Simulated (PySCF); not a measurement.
**C3H7FO2Si (SMILES FC[SiH]1OCCO1): density, localisation and related maps**

Input file:

```
{"job": {"kind": "nmr", "xc": "PBE0", "basis": "pcSseg-1"}, "charge": 0, "multiplicity": 1}
F      2.837393    -1.428199    -0.881448
C      2.238732    -0.357910    -0.246770
Si     0.485451    -0.819178     0.268386
O     -0.190217     0.332365     1.282959
C     -1.198927     1.042085     0.586754
C     -1.709786     0.129798    -0.537046
O     -0.611498    -0.642280    -0.985324
H      2.834812    -0.082096     0.642777
H      2.235242     0.514936    -0.923106
H      0.485253    -2.171796     0.883419
H     -0.777935     1.975160     0.167608
H     -2.004975     1.318739     1.284516
H     -2.118505     0.711915    -1.377888
H     -2.510737    -0.535739    -0.164009
```

Launched as:

```sh
OMP_NUM_THREADS=1 python probes_run.py task.json out
```

Geometry: PBE0-D3(BJ)/def2-SVP.

These are results of PBE0/pcSseg-1, SCF density, gas phase, non-relativistic in PySCF 2.14.0, not measurements.

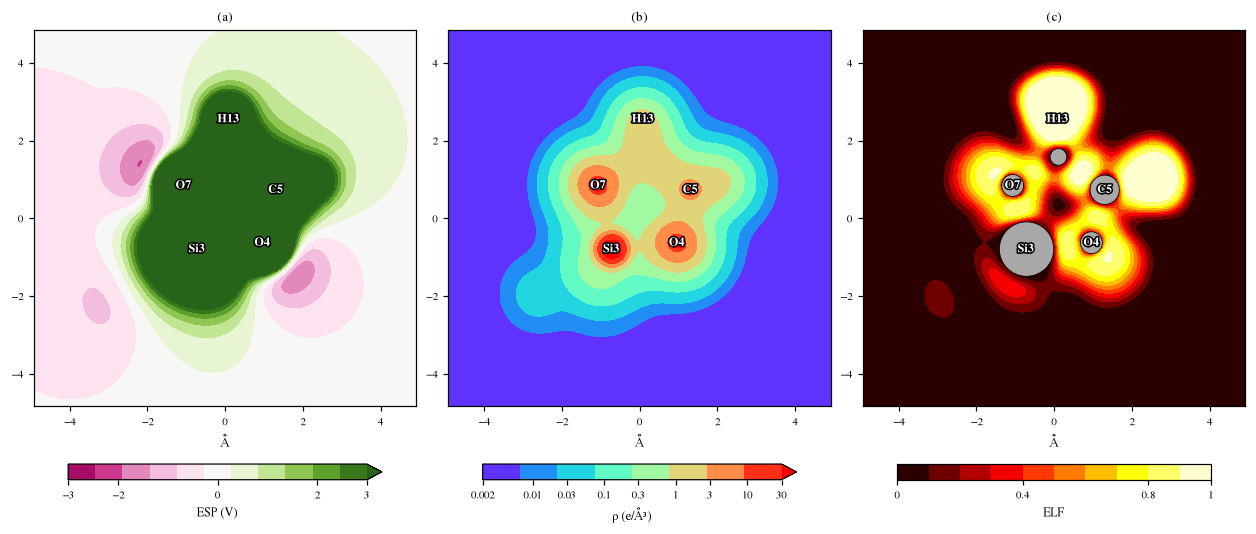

Figure 1. (a) molecular electrostatic potential; (b) total electron density; (c) ELF on the plane of atoms O4, Si3 and O7. Grey discs cover the atomic cores in the ELF map.

> Interpret the plot.

- Atoms in the plane: Si, O, C and H.
- C–O (1.42 Å): the density is about 2 e/Å³ at the midpoint, with its minimum of 1.7 e/Å³ about 0.5 Å from C; the ELF peaks at about 0.85 between the atoms: a shared but strongly polarised pair.
- Si–O (1.68 Å): ρ at the midpoint is about 1.1 e/Å³; the ELF peaks at about 0.85 between the atoms: a polar covalent bond.
- The ELF also peaks beside O4 and O7, away from the bonds: lone-pair regions.
- In this plane, outside the dense part of the molecule, the potential is most negative (−1.9 V) near O7.

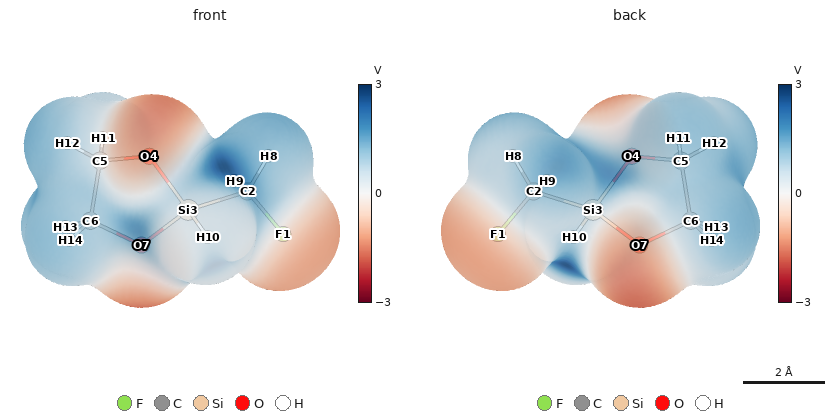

Figure 2. The molecular electrostatic potential painted on the density surface at 0.004 e/bohr³, seen from the front and from behind; the colour scale runs from red (negative) to blue (positive).

> Where is the surface potential most negative and most positive?

The most negative region (about −1.6 V, or −37 kcal/mol for a unit charge) lies over O7, the most positive (about +2.6 V, or +60 kcal/mol for a unit charge) over Si3. O7 is a likely acceptor of a hydrogen bond.

> What dipole moment does the calculation give?

Its dipole moment is 2.64 D.

The PBE0/pcSseg-1 NMR shielding run behind this (14 atoms in its input) took 41 s on one thread of Arm Neoverse N1, with a peak memory of 0.94 GiB. The host was shared with other jobs, which can slow a run.
